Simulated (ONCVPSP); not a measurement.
```
Element                 : Ti (Z = 22)
Generator               : ONCVPSP 4.0.1
Type                    : optimised norm-conserving Vanderbilt (ONCV)
Functional              : LDA (Perdew-Zunger)
Relativity              : scalar-relativistic
Frozen core             : [Ne] 3s2
Valence charge          : 10
Reference configuration : 3p6 3d2 (charge +2)
Partial waves           : s scattering state at 0.38 Ha: rc 2.25 bohr, ncon 3, nbas 7, qcut 2.8 1/bohr, 2 projectors, debl 3 Ha; 3p: rc 1.55 bohr, ncon 4, nbas 8, qcut 9.9 1/bohr, 2 projectors, debl 2.6 Ha; 3d: rc 2.60 bohr, ncon 5, nbas 10, qcut 5.8 1/bohr, 2 projectors, debl 1.1 Ha
Local potential         : polynomial inside 1.25 bohr (lpopt 1, dvloc0 4 Ha)
Core correction         : polynomial model core, fcfact 0.5
```

In the s channel the program set the typed energies aside and used 0.050, 3.050 Ha.

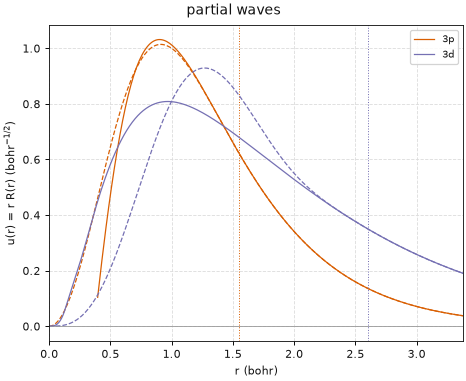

Partial waves u(r) = r R(r), all-electron (solid) and pseudo (dashed). Dotted lines mark the matching radii. The all-electron curves start outside the innermost oscillations, which aren't drawn.

Pseudo-waves: 3p has no node; 3d has no node.

* Cutoffs needed: 21 Ha and 26 Ha (the cutoffs at which the residual kinetic energy of the hardest occupied pseudo-wave falls to 1 and 0.1 mHa per electron)
* Ghost test: no bound ghost flagged; GHOST(+) flagged for s at 59.6 eV
* Largest excitation error: +354 meV (all-electron minus pseudo) for 3p6 3d1, out of 4 test configurations
* rms error of d²Exc/dni dnj: 7.52 mHa without and 2.46 mHa with the model core

Run time: the ONCVPSP run behind this took 4 s (wall time) on one thread (processor not recorded).
